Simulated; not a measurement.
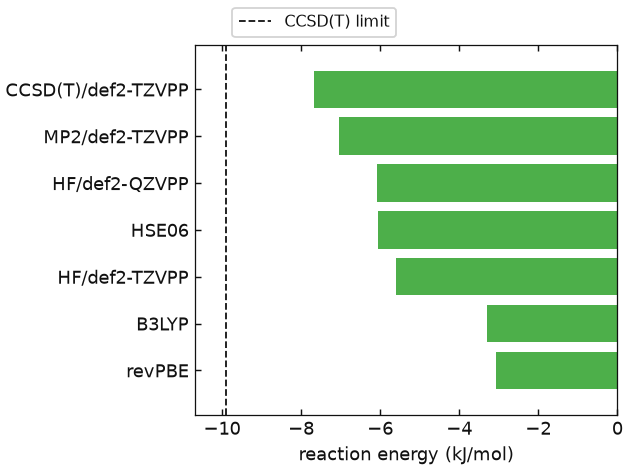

Electronic reaction energy of BGeNH₅OF ([NH2][GeH2][O]BF) + InH₃O ([OH][InH2]) → InBH₃OF (FB[O][InH2]) + GeNH₅O ([NH2][GeH2][OH]) (SMILES in brackets) at several levels (functionals in def2-TZVPP unless a basis is named), isolated molecules at PBE0-D4 triple-zeta geometries, minima by their frequencies, no zero-point or thermal terms. The line is frozen-core CCSD(T) at the basis limit (MP2 extrapolated from triple and quadruple zeta, plus CCSD(T) less MP2 in a smaller set). The distance of CCSD(T)/def2-TZVPP and MP2/def2-TZVPP to the limit includes basis error. Core potentials past Kr.

**What range do the values span, the line included?**

From −9.9 kJ/mol (CCSD(T) limit) to −3.1 kJ/mol (revPBE).

**Give the values.**

```tsv
level	kJ/mol	less CCSD(T) limit
CCSD(T)/def2-TZVPP	−7.7	2.2
MP2/def2-TZVPP	−7.1	2.8
HF/def2-QZVPP	−6.1	3.8
HSE06	−6.0	3.8
HF/def2-TZVPP	−5.6	4.3
B3LYP	−3.3	6.6
revPBE	−3.1	6.8
CCSD(T) limit	−9.9	0.0
```

Known limits of this run: no scalar relativity up to krypton; outer-core shells are correlated without core-valence functions, which makes the correlated values less sure; spin-orbit coupling is left out, and with In it can shift these values; one conformer of each flexible molecule.
